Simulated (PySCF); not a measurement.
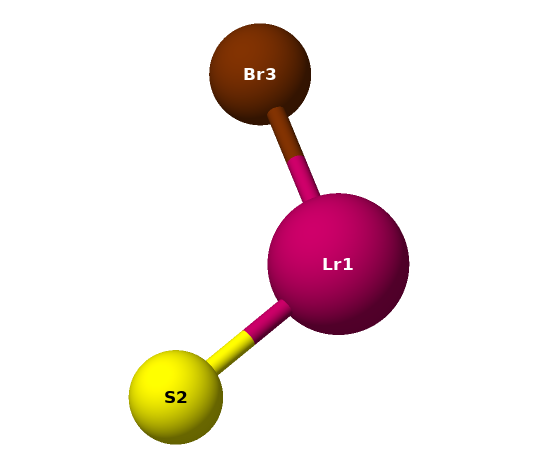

Every bond is drawn as one stick. Charge 0, singlet. The geometry was computed by an optimisation with PBE0/RSC97/def2-TZVP with core potentials. Computed with PBE0/RSC97/def2-TZVP, core potentials on Lr (PySCF 2.14.0).

List the Mayer bond orders of Lr1–S2, Lr1–Br3.

```tsv
bond	Mayer order	length (Å)
Lr1–S2	2.22	2.286
Lr1–Br3	0.98	2.578
```

The search tried a few shapes and spins; others may lie lower.

Run time: the PySCF run behind this (3 atoms in its input) took 2.7 min (wall time) on 8 threads (processor not recorded).
